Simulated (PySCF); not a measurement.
# One shape, several levels: N2H (dinitrogen monohydride)

Aim: a comparison of 4 runs (USVWN5/STO-3G, NEVPT2(11,9)/STO-3G, NEVPT2(3,3)/STO-3G, FCI/STO-3G) of N2H (dinitrogen monohydride). 

The calculation is run with PySCF 2.14.0.

10 further runs of the same task are left out: 10 set aside as unsound or not needed.

## 1. The system as given

The species is N2H (3 atoms), meant as a doublet with charge 0. As SMILES, `[N]=N`. The N2–H3 distance was set to 2.904 Å, away from the relaxed value. At this shape a bond of the SMILES string is far longer than usual.

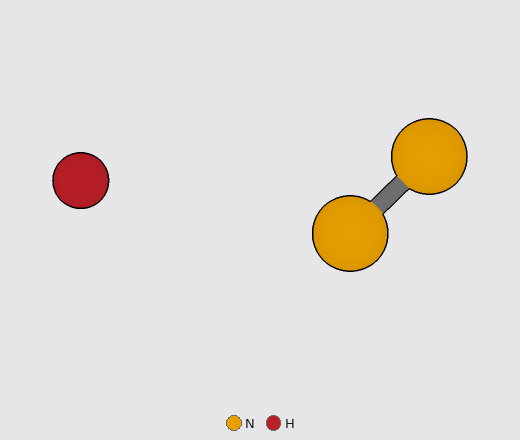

Viewed from a chosen angle; nitrogen amber, hydrogen red.

## 2. A single-point energy at USVWN5/STO-3G (run 1)

The input, input.xyz:

```xyz
3
HN2
N      1.127192    -2.460592     0.360752
N      0.168822    -2.005532    -0.117208
H     -0.472040     0.825820    -0.172480
```

The input, calc.py:

```python
from pyscf import gto, dft

mol = gto.Mole()
mol.atom = 'input.xyz'
mol.charge = 0
mol.max_memory = 1860
mol.basis = 'sto-3g'
mol.verbose = 4
mol.spin = 1
mol.build()

calc0 = dft.UKS(mol)
calc0.xc = 'svwn'
calc0.conv_tol = 1e-10
calc0.grids.level = 5
calc0.kernel()
if not calc0.converged:
    calc0 = calc0.newton().run(calc0.mo_coeff, calc0.mo_occ)

e_tot = calc0.e_tot
print('E = %.10f Eh' % e_tot)
```

Run with:

```sh
$ OMP_NUM_THREADS=1 python calc.py
```

Output:

```text
PySCF version 2.14.0

[INPUT] num. atoms = 3
[INPUT] num. electrons = 15
[INPUT] charge = 0
[INPUT] spin (= nelec alpha-beta = 2S) = 1
[INPUT] symmetry False subgroup None
[INPUT] Mole.unit = angstrom
[INPUT] Symbol           X                Y                Z      unit          X                Y                Z       unit  Magmom
[INPUT]  1 N      1.127192000000  -2.460592000000   0.360752000000 AA    2.130084169801  -4.649844984296   0.681722478889 Bohr   0.0
[INPUT]  2 N      0.168822000000  -2.005532000000  -0.117208000000 AA    0.319027343801  -3.789906214051  -0.221491019608 Bohr   0.0
[INPUT]  3 H     -0.472040000000   0.825820000000  -0.172480000000 AA   -0.892026319840   1.560573628188  -0.325939961965 Bohr   0.0

nuclear repulsion = 24.5624188506056
number of shells = 7
number of NR pGTOs = 33
number of NR cGTOs = 11
basis = sto-3g
ecp = {}

[... 65 lines left out ...]
converged SCF energy = -107.605608542046  <S^2> = 0.75000317  2S+1 = 2.0000032
E = -107.6056085420 Eh
```

Wall time 1.4 s (1 thread of Arm Neoverse V1, shared host); peak memory 0.13 GiB.

## 3. The energy at NEVPT2(11,9)/STO-3G (run 2)

The input, run.py:

```python
import numpy
from pyscf import gto, scf, mp, mcscf, mrpt

mol = gto.M(
    atom='''
N      1.127192    -2.460592     0.360752
N      0.168822    -2.005532    -0.117208
H     -0.472040     0.825820    -0.172480
''',
    spin=1,
    verbose=4,
    basis='sto-3g',
    max_memory=1860,
)

mf = mol.ROHF()
mf.conv_tol = 1e-10
mf.kernel()
if not mf.converged:
    mf = mf.newton().run(mf.mo_coeff, mf.mo_occ)

pt = mp.MP2(scf.addons.convert_to_uhf(mf)).run()
noons, natorbs = mcscf.addons.make_natural_orbitals(pt)
print('natural occupations', numpy.round(noons[:40], 4))
cas = mcscf.CASSCF(mf, 9, 11)
cas.fix_spin_(ss=0.75)
cas.natorb = True
cas.kernel(natorbs)
e_pt2 = mrpt.NEVPT(cas).kernel()
etot = cas.e_tot + e_pt2
print('E(%s) = %.9f' % ('NEVPT2', etot))
```

Run with:

```sh
$ OMP_NUM_THREADS=1 python run.py
```

Output:

```text
PySCF version 2.14.0

[INPUT] num. atoms = 3
[INPUT] num. electrons = 15
[INPUT] charge = 0
[INPUT] spin (= nelec alpha-beta = 2S) = 1
[INPUT] symmetry False subgroup None
[INPUT] Mole.unit = angstrom
[INPUT] Symbol           X                Y                Z      unit          X                Y                Z       unit  Magmom
[INPUT]  1 N      1.127192000000  -2.460592000000   0.360752000000 AA    2.130084169801  -4.649844984296   0.681722478889 Bohr   0.0
[INPUT]  2 N      0.168822000000  -2.005532000000  -0.117208000000 AA    0.319027343801  -3.789906214051  -0.221491019608 Bohr   0.0
[INPUT]  3 H     -0.472040000000   0.825820000000  -0.172480000000 AA   -0.892026319840   1.560573628188  -0.325939961965 Bohr   0.0

nuclear repulsion = 24.5624188506056
number of shells = 7
number of NR pGTOs = 33
number of NR cGTOs = 11
basis = sto-3g
ecp = {}

[... 39 lines left out ...]
converged SCF energy = -107.964218171639
[... 32 lines left out ...]
sorting_mo_energy = False
[... 18 lines left out ...]
1-step CASSCF converged in   2 macro (  6 JK   2 micro) steps
[... 3 lines left out ...]
Natural orbital (expansion on meta-Lowdin AOs) in CAS space
[... 23 lines left out ...]
CASSCF energy = -108.141572967352
[... 7 lines left out ...]
Natural orbital (expansion on meta-Lowdin AOs) in CAS space
[... 31 lines left out ...]
Nevpt2 Energy = -0.000112521704394
E(NEVPT2) = -108.141685489
```

Wall time 5.1 s (1 thread of Arm Neoverse V1, shared host); peak memory 0.14 GiB.

Run 3 isn't shown in full; the table further down has it.

## 4. The energy at FCI/STO-3G (run 4)

The input, job.py:

```python
from pyscf import gto, scf, mcscf

system = gto.M(
    atom=[
    ('N', (1.127192, -2.460592, 0.360752)),
    ('N', (0.168822, -2.005532, -0.117208)),
    ('H', (-0.472040, 0.825820, -0.172480)),
],
    spin=1,
    basis='sto-3g',
    max_memory=1860,
    verbose=4,
)

mf = scf.ROHF(system)
mf.conv_tol = 1e-10
mf.kernel()
if not mf.converged:
    mf = mf.newton().run(mf.mo_coeff, mf.mo_occ)

cas = mcscf.CASCI(mf, mf.mo_coeff.shape[-1] - 2, (system.nelec[0] - 2, system.nelec[1] - 2))  # full CI above the frozen core
cas.fix_spin_(ss=0.75)
cas.kernel()
etot = cas.e_tot
print('Final energy', etot)
```

Run with:

```sh
$ OMP_NUM_THREADS=1 python job.py
```

Output:

```text
PySCF version 2.14.0

[INPUT] num. atoms = 3
[INPUT] num. electrons = 15
[INPUT] charge = 0
[INPUT] spin (= nelec alpha-beta = 2S) = 1
[INPUT] symmetry False subgroup None
[INPUT] Mole.unit = angstrom
[INPUT] Symbol           X                Y                Z      unit          X                Y                Z       unit  Magmom
[INPUT]  1 N      1.127192000000  -2.460592000000   0.360752000000 AA    2.130084169801  -4.649844984296   0.681722478889 Bohr   0.0
[INPUT]  2 N      0.168822000000  -2.005532000000  -0.117208000000 AA    0.319027343801  -3.789906214051  -0.221491019608 Bohr   0.0
[INPUT]  3 H     -0.472040000000   0.825820000000  -0.172480000000 AA   -0.892026319840   1.560573628188  -0.325939961965 Bohr   0.0

nuclear repulsion = 24.5624188506056
number of shells = 7
number of NR pGTOs = 33
number of NR cGTOs = 11
basis = sto-3g
ecp = {}

******** <class 'pyscf.scf.rohf.ROHF'> ********
method = ROHF
initial guess = minao
damping factor = 0
level_shift factor = 0
DIIS = <class 'pyscf.scf.diis.CDIIS'>
diis_start_cycle = 1
diis_space = 8
diis_damp = 0
SCF conv_tol = 1e-10
SCF conv_tol_grad = None
SCF max_cycles = 50
direct_scf = True
direct_scf_tol = 1e-13
num. doubly occ = 7  num. singly occ = 1
Set gradient conv threshold to 1e-05
init E= -107.714468971509
  HOMO = -0.098255078704186  LUMO = 0.131721991458197  gap/eV = 6.25799
cycle= 1 E= -107.961663101164  delta_E= -0.247  |g|= 0.0594  |ddm|= 1.79
  HOMO = -0.0765932787675818  LUMO = 0.252382943365036  gap/eV = 8.95190
cycle= 2 E= -107.963549501717  delta_E= -0.00189  |g|= 0.0205  |ddm|= 0.145
  HOMO = -0.0772749025626212  LUMO = 0.252894756845153  gap/eV = 8.98437
cycle= 3 E= -107.964166800071  delta_E= -0.000617  |g|= 0.0056  |ddm|= 0.0655
  HOMO = -0.0776267262460242  LUMO = 0.252947377810788  gap/eV = 8.99538
cycle= 4 E= -107.964216854534  delta_E= -5.01e-05  |g|= 0.000986  |ddm|= 0.0167
  HOMO = -0.0774628955506269  LUMO = 0.252850576036399  gap/eV = 8.98829
cycle= 5 E= -107.964218138705  delta_E= -1.28e-06  |g|= 0.000249  |ddm|= 0.00258
  HOMO = -0.0774529237199173  LUMO = 0.252834807277616  gap/eV = 8.98759
cycle= 6 E= -107.964218165872  delta_E= -2.72e-08  |g|= 0.000126  |ddm|= 0.000344
  HOMO = -0.0774505005475816  LUMO = 0.252834531545189  gap/eV = 8.98751
cycle= 7 E= -107.964218171115  delta_E= -5.24e-09  |g|= 2.23e-05  |ddm|= 0.000125
  HOMO = -0.0774527468949064  LUMO = 0.252835190777629  gap/eV = 8.98759
cycle= 8 E= -107.964218171498  delta_E= -3.82e-10  |g|= 9.84e-06  |ddm|= 3.44e-05
  HOMO = -0.0774554201420463  LUMO = 0.252836271378231  gap/eV = 8.98769
cycle= 9 E= -107.964218171637  delta_E= -1.39e-10  |g|= 1.31e-06  |ddm|= 3.37e-05
  HOMO = -0.0774539815116084  LUMO = 0.252835611602325  gap/eV = 8.98764
cycle= 10 E= -107.964218171638  delta_E= -1.68e-12  |g|= 7.99e-07  |ddm|= 2.69e-06
  HOMO = -0.0774539706166499  LUMO = 0.252835609185072  gap/eV = 8.98764
Extra cycle  E= -107.964218171639  delta_E= -7.39e-13  |g|= 5.5e-07  |ddm|= 1.42e-06
converged SCF energy = -107.964218171639

******** <class 'pyscf.mcscf.casci.CASCI'> ********
CAS (6e+5e, 9o), ncore = 2, nvir = 0
natorb = False
canonicalization = True
sorting_mo_energy = False
******** <class 'pyscf.fci.addons.SpinPenaltyFCISolver'> ********
max. cycles = 200
conv_tol = 1e-08
davidson only = True
linear dependence = 1e-12
level shift = 0.001
max iter space = 12
nroots = 1
pspace_size = 400
spin = None
Density matrix diagonal elements [1.99025797 1.98608294 1.91525332 1.91520106 1.98188439 1.00001145
 0.09341003 0.09336277 0.02453609]
CASCI converged
CASCI E = -108.141417961941  E(CI) = -32.6777577532659  S^2 = 0.7500000
Final energy -108.14141796194119
```

Wall time 0.86 s (1 thread of Arm Neoverse V1, shared host); peak memory 0.12 GiB.

## 5. The series

```csv
run,level,integration grid,active selection,energy (Eh),dipole moment (D) of the reference,wall time
1,USVWN5/STO-3G,5,–,-107.605609,0.03,1.4 s
2,"NEVPT2(11,9)/STO-3G",–,mp2 natural orbitals,-108.141685,0.00,5.1 s
3,"NEVPT2(3,3)/STO-3G",–,mp2 natural orbitals,-108.132631,0.00,0.76 s
4,FCI/STO-3G,–,–,-108.141418,0.00,0.86 s
```

## 6. What came out

```
                                          quantity          value
                               run 4: total energy  -108.14142 Eh
       run 4: dipole moment (Hartree–Fock density)         0.00 D
run 4: correlation energy (2 core orbitals frozen)     -177.2 mEh
```

**Reading.** In runs 1, 2, 3, 4 the basis is minimal, so the values are rough. All runs together took 8.1 s, the longest 5.1 s.
